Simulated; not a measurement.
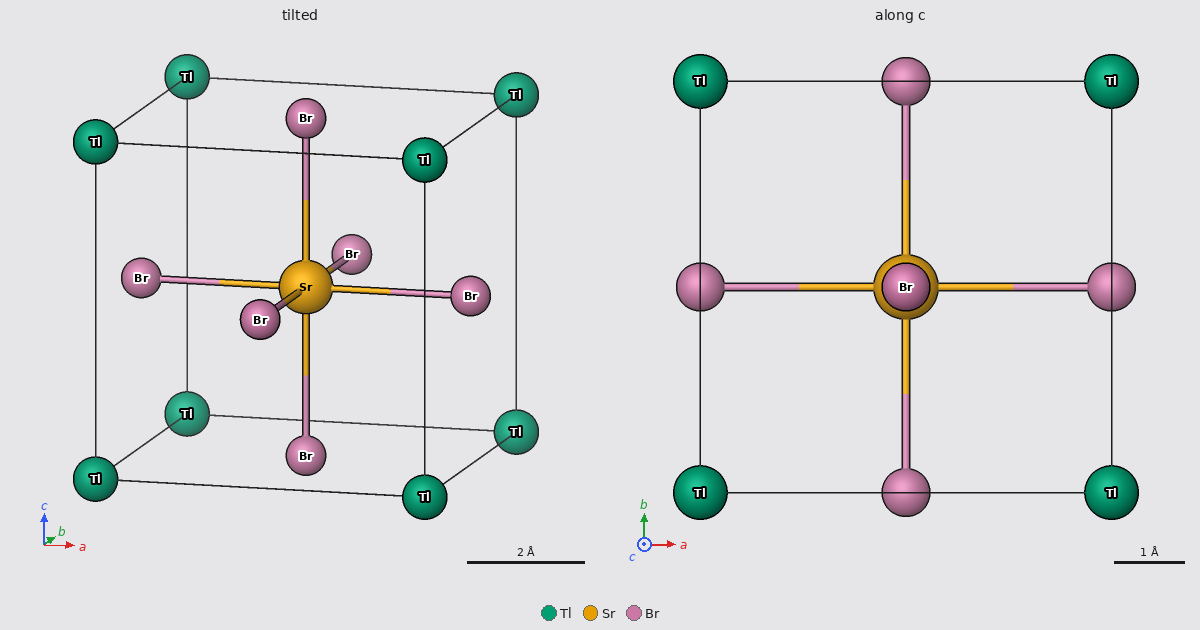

Ball-and-stick representation of a periodic structure, projected slightly off an axis and along the c axis. The lines enclose the unit cell; boundary atoms appear with their images.

SrTlBr₃, a = 5.874 Å, b = 5.874 Å, c = 5.912 Å, α = 90.00°, β = 90.00°, γ = 90.00°. Strictly the space group is P4/mmm (No. 123, within 0.01 Å). It is a distorted form of a primitive cubic structure, space group Pm-3m (No. 221) within 0.25 Å: cubic perovskite. The model was built from a structure type filled with these elements by a generator (whether the compound takes this form wasn't checked). The cell was then strained or its atoms displaced on purpose. It was the input of a calculation with the program.

This one geometry was computed with an electronic-structure code (DFT, plane waves, PAW) at three levels of theory: r2SCAN, HSE06 and PBE. It was relaxed with r2SCAN and then strained.

How does the band gap change with the level of theory?

PBE: a gap of 3.16 eV, indirect; r2SCAN: a gap of 3.61 eV, indirect; HSE06: a gap of 4.22 eV, indirect.

Collect the results in a table.

| level | cutoff (eV) | k-mesh of the run's cell | gap (eV) | pressure (GPa) |
| --- | --- | --- | --- | --- |
| r2SCAN | 500 | 4×4×4 | 3.61 | 0.2 |
| HSE06 | 420 | 4×4×4 | 4.22 | 0.5 |
| PBE | 420 | 4×4×4 | 3.16 | 0.7 |

Gaps are taken on the k-mesh, the band path or extra points of each run.

Wall time of the runs with 5 atoms in the input: PBE single point, 7.1 s; r2SCAN single point, 15 s; HSE06 single point, 8.9 min. They ran on 2 threads (processor not recorded). The times give a sense of scale, and aren't a controlled comparison. The program was a development build.
